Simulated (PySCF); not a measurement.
**Excited-state calculation of CH₁₁NSi₃**

The run: excited-state calculation of CH₁₁NSi₃. Method and program: TDDFT PBE0/def2-SVPD, vertical, gas phase, core orbitals frozen in the response (PySCF 2.14.0).

The geometry comes from this level: GFN2-xTB.

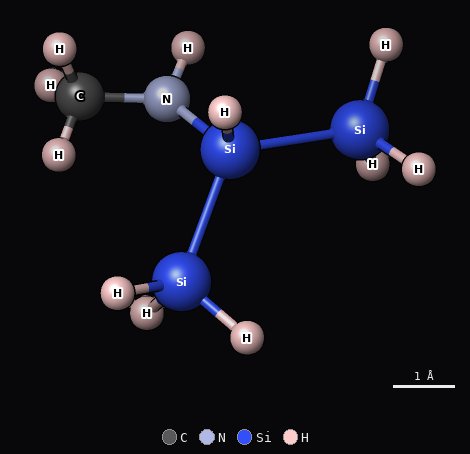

**Figure 1.** The structure (ball-and-stick view, seen at a tilt).

Input:
```
{"job": {"kind": "uv", "xc": "PBE0", "basis": "def2-SVPD", "nstates": 6, "ntriplets": 2}, "charge": 0, "multiplicity": 1}
C     -0.884749     2.104893    -0.552578
N      0.245453     1.239387    -0.323471
Si     0.153102    -0.214766     0.610044
Si    -1.577267    -1.471193    -0.289595
Si     2.290779    -1.092134     0.548661
H     -1.058357     2.798589     0.278777
H     -1.777430     1.493734    -0.675062
H     -0.737075     2.690139    -1.462956
H      1.104297     1.768599    -0.294935
H     -0.198716     0.090567     2.029098
H     -1.724287    -1.331491    -1.742079
H     -1.364646    -2.899923    -0.036050
H     -2.904607    -1.160708     0.258934
H      2.331790    -2.328602     1.332431
H      2.750054    -1.443743    -0.797589
H      3.344059    -0.234402     1.104960
```

The first line tells a small driver script what to run in PySCF; the rest is the geometry in Å.

Run as:
```bash
OMP_NUM_THREADS=1 python <driver script> task.json out
```

The program's output:
```
coarse grid: 13840 points
cycle   1  E = -966.9828024885  dE =  1.130e-02  |g| = 3.528e-01  |ddm| = 4.733e+00
cycle   2  E = -966.9543774612  dE =  2.843e-02  |g| = 5.010e-01  |ddm| = 1.251e+00
cycle   3  E = -967.0129500514  dE = -5.857e-02  |g| = 4.851e-02  |ddm| = 6.977e-01
cycle   4  E = -967.0134920001  dE = -5.419e-04  |g| = 1.652e-02  |ddm| = 9.875e-02
cycle   5  E = -967.0135631215  dE = -7.112e-05  |g| = 4.488e-03  |ddm| = 2.880e-02
cycle   6  E = -967.0135681951  dE = -5.074e-06  |g| = 4.732e-04  |ddm| = 8.921e-03
final grid: 117072 points
cycle   7  E = -967.1287518209  dE = -1.568e-05  |g| = 6.056e-03  |ddm| = 6.298e-02
cycle   8  E = -967.1287433972  dE =  8.424e-06  |g| = 8.487e-03  |ddm| = 1.873e-02
cycle   9  E = -967.1287607706  dE = -1.737e-05  |g| = 8.036e-04  |ddm| = 1.083e-02
cycle  10  E = -967.1287609175  dE = -1.470e-07  |g| = 1.110e-04  |ddm| = 1.038e-03
cycle  11  E = -967.1287609203  dE = -2.721e-09  |g| = 2.837e-05  |ddm| = 2.106e-04
cycle  12  E = -967.1287609205  dE = -2.594e-10  |g| = 7.379e-06  |ddm| = 8.573e-05
```

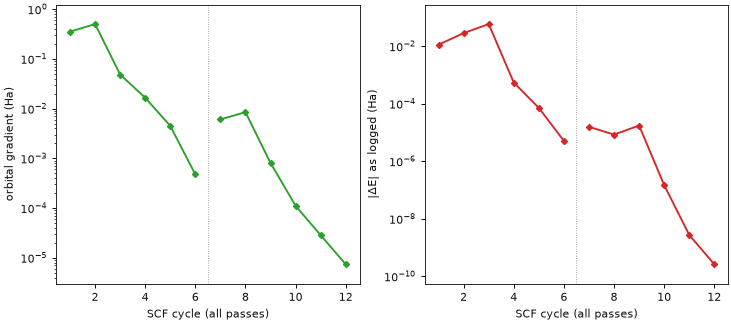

**Figure 2.** Convergence of the self-consistent field: orbital gradient and size of the energy change against the SCF cycle. The dotted line marks the change from a coarse to the final integration grid. The first 6 cycles use a coarse grid, the final grid takes over at cycle 7, and the field converges after 12 cycles in all.

```
converged SCF energy = -967.1287609205

Static polarisability (au): isotropic 109.931, principal 92.530 109.426 127.836

Singlet excitations
state   eV       nm        f      main configurations
  1   4.8529    255.5   0.00160   H->L 0.96
  2   5.5487    223.4   0.00880   H->L+1 0.95
  3   6.0494    205.0   0.01115   H->L+2 0.96
  4   6.2382    198.7   0.00376   H->L+3 0.94
  5   6.3358    195.7   0.00106   H->L+4 0.97
  6   6.4898    191.0   0.14534   H-1->L 0.86, H-1->L+1 0.09

Triplet excitations (Tamm-Dancoff, eV): 4.5832 5.2520
```

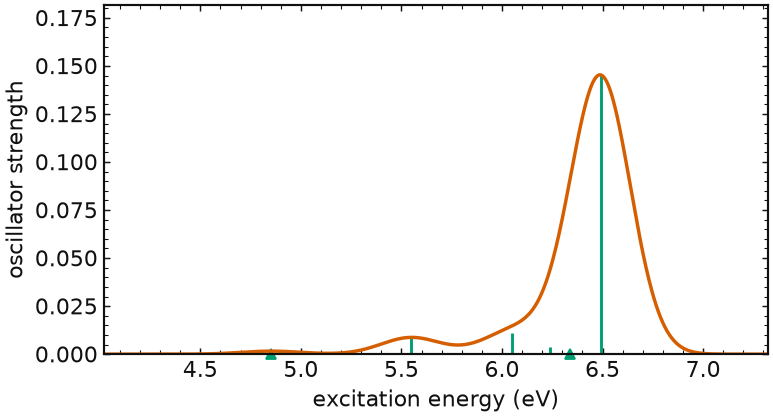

**Figure 3.** Computed excitations as sticks (degenerate states added up, dark ones marked on the axis), with a Gaussian envelope of 0.35 eV full width at half maximum, scaled to the tallest. Of the 6 states the lowest lies at 4.85 eV (f = 0.002); the strongest line is at 6.49 eV, or 191 nm (f = 0.145).

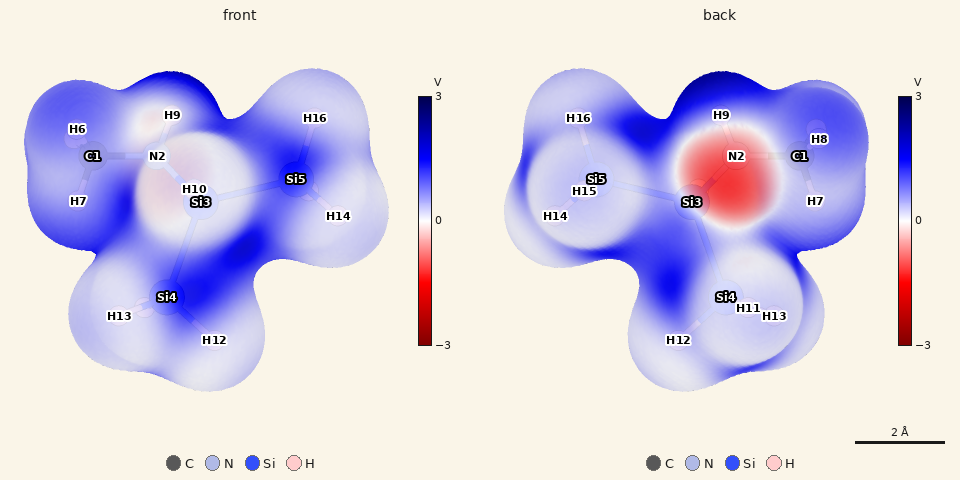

**Figure 4.** The molecular electrostatic potential painted on the density surface at 0.004 e/bohr³, seen face on and from behind; the colour scale runs from red (negative) to blue (positive).

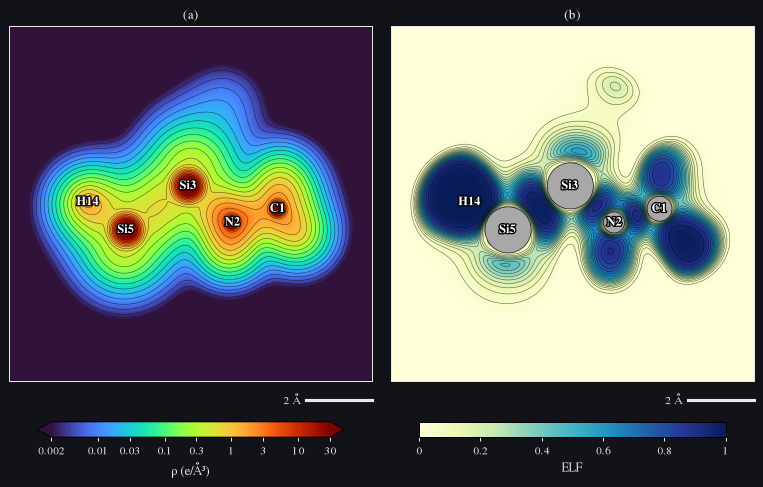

**Figure 5.** (a) electron density; (b) ELF on the plane of atoms C1, N2 and Si3. Grey discs, where drawn, cover atomic cores. Si–N (1.73 Å): ρ is about 1.1 e/Å³ halfway; the ELF peaks at about 0.90 between the atoms, which marks a shared but strongly polarised pair. Si–H (1.46 Å): ρ is about 0.78 e/Å³ halfway; the ELF climbs to about 1 towards the hydrogen, as it does in any bond to H.

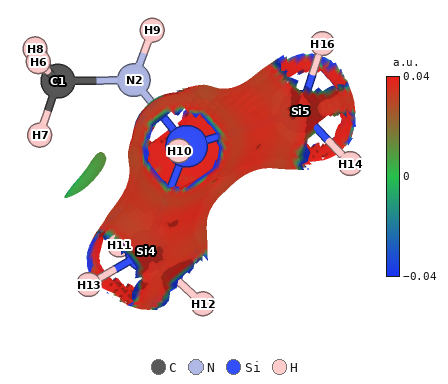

**Figure 6.** Non-covalent interaction (NCI) plot: the surface where the reduced density gradient is 0.6, for densities under 0.05 a.u., coloured by sign(λ₂)ρ; seen face on. Between H7 and C1 on one side and Si4 and Si3 on the other: a weak, van der Waals-like contact (green)

Key numbers:

| quantity | value |
| --- | --- |
| outcome | converged |
| total energy | −967.128761 hartree |
| HOMO | −6.76 eV |
| LUMO | −0.62 eV |
| dipole moment | 1.41 D |
| mean polarisability | 109.93 a.u. |
| lowest singlet excitation | 4.85 eV |
| hardware | 1 CPU thread, shared host |
| wall time | 33 s |
| peak memory | 0.85 GiB |

Hardware used: one thread of Arm Neoverse V1. The machine was shared with other jobs.
